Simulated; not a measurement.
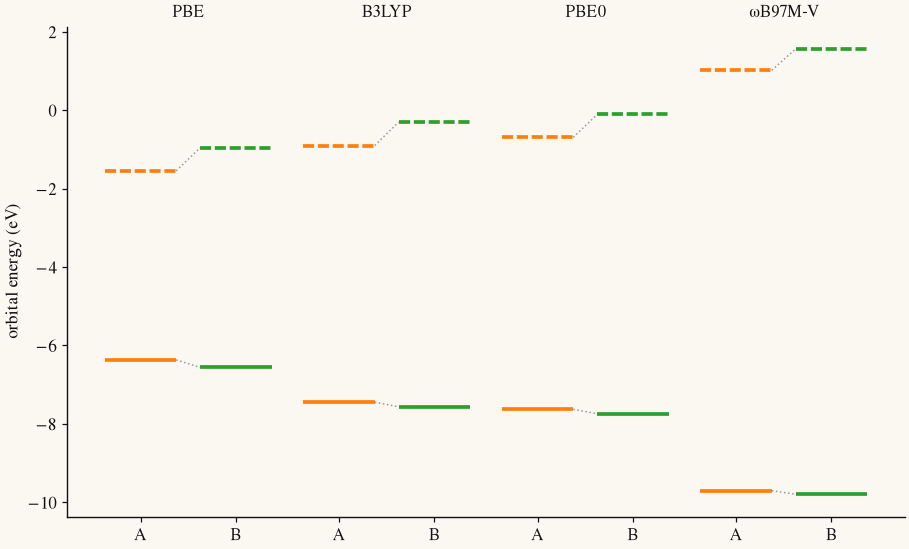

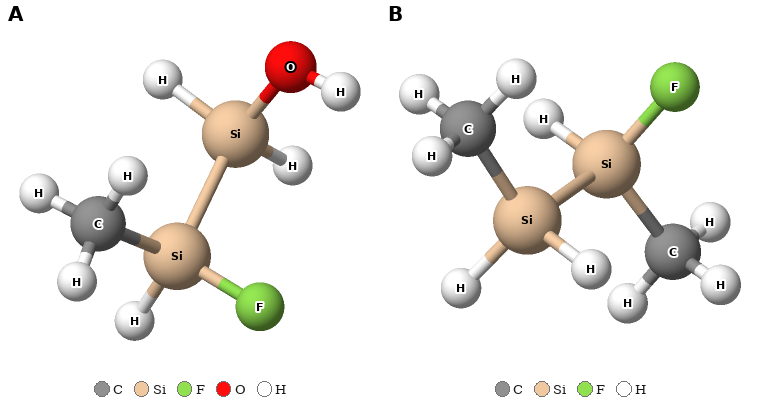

One change: A, CH₇FOSi₂ (SMILES C[Si@H](F)[SiH2]O), becomes B, C₂H₉FSi₂ (SMILES C[SiH2][Si@H](C)F). OH on Si is replaced by CH₃. HOMO (solid) and LUMO (dashed) computed in def2-TZVPP at PBE0-D4/def2-TZVP geometries, both minima by their frequencies, gas phase. Empty levels above zero depend strongly on the basis.

What does the change do to HOMO and LUMO?

PBE: the HOMO falls by 0.19 eV, the LUMO rises by 0.59 eV, and the separation goes from 4.82 to 5.60 eV. B3LYP: the HOMO falls by 0.12 eV, the LUMO rises by 0.60 eV, and the separation goes from 6.55 to 7.26 eV. PBE0: the HOMO falls by 0.12 eV, the LUMO rises by 0.58 eV, and the separation goes from 6.94 to 7.63 eV. ωB97M-V: the HOMO falls by 0.09 eV, the LUMO rises by 0.54 eV, and the separation goes from 10.72 to 11.36 eV.

Do the functionals agree on the effect?

They agree on the direction for both levels; the HOMO shift lies between −0.19 and −0.09 eV and the LUMO shift between 0.54 and 0.60 eV, while the separations themselves differ by up to 5.9 eV between functionals.

Known limits of this run: one conformer of each flexible molecule.
